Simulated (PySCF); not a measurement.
```xyz
11
charge 0, multiplicity 1
N    -1.3712    0.3451    0.5016
Ge   -1.0293   -1.1150   -0.5555
Se    0.5950   -0.4162   -2.0990
Ge    1.8378    0.7605   -0.4649
H    -1.8606    1.1105    0.0461
H    -1.8087    0.1433    1.3967
H    -2.2119   -1.6483   -1.3952
H    -0.5026   -2.1982    0.4036
H     3.2537    0.8835   -1.0601
H     1.8825   -0.0498    0.8406
H     1.2557    2.1609   -0.2230
```

Describe the molecule in this file.

It has 11 atoms: 2 germanium, 7 hydrogen, 1 nitrogen and 1 selenium (Ge₂H₇NSe). SMILES: `[NH2][GeH2][Se][GeH3]`. The point group is C1. Coordination, clear cases only: 2 Ge tetrahedral; 1 Se bent.

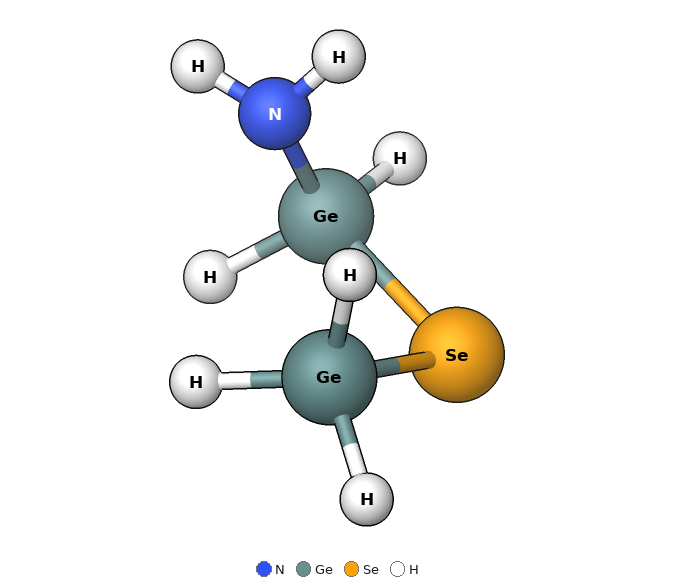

Figure made from data computed with PySCF.

Time and hardware: the PySCF run behind this (11 atoms in its input) took 7.7 s (wall time) on one thread of Arm Neoverse V2, with a peak memory of 0.33 GiB. The host was shared with other jobs, which can slow a run.
